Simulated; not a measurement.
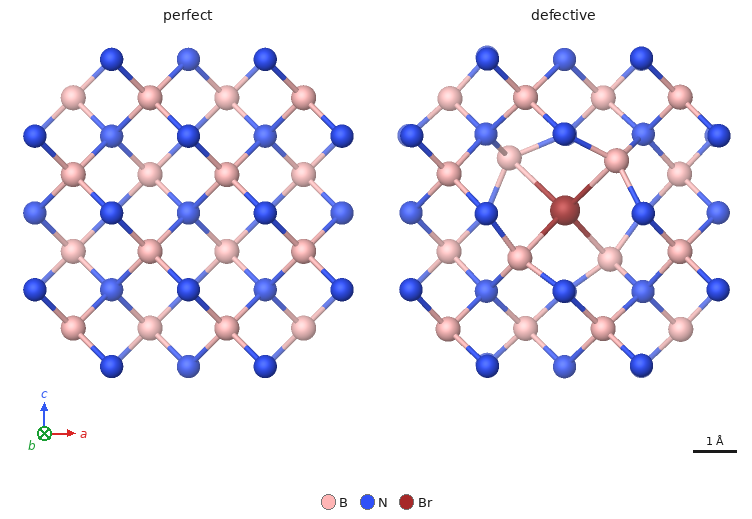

Left: perfect BN. Right: the same region with one point defect, after relaxing the atoms in a supercell of 64 sites. A ball-and-stick model of the atoms within 4.6 Å of one point, in a slice 4.2 Å thick across the line of sight, seen along the b axis.

Computed with an electronic-structure code, DFT, PBEsol, PAW, plane waves. Settings: plane-wave cutoff 420 eV; k-point mesh 1 × 1 × 1; mesh shifted by (0.25, 0.25, 0.25); collinear spin. Fermi-Dirac smearing of 0.01 eV. A uniform background neutralises the charged cell. The axes drawn are those of the host's conventional cell.

> Which defect is it?

A nitrogen atom is replaced by bromine.

The charge state of the cell is −1.

> How does the lattice respond?

In the host the N atom has 4 B at 1.56 Å; the Br atom ends with 4 B at 1.87 to 2.20 Å. Of the host's atoms, a boron atom moves furthest from its site, by 0.68 Å. The Br atom itself moves 0.06 Å from where it was put. The cell's net moment is 1.00 μB.

Limits of the set-up: the periodic images lie only 7.2 Å apart, so the values are limited by the cell's size; the cell is charged, on a uniform background, and energies carry no finite-size correction.

The PBEsol relaxation behind this (64 atoms in its input) took 2.2 min of wall time on 7 threads of Arm Neoverse V2. Launch command: `dft run in.yaml --threads 7 --pin off --max-ram 13300MiB --runs-dir r --events-out ev --progress --plain`. The machine was shared with other jobs. The program was a development build.
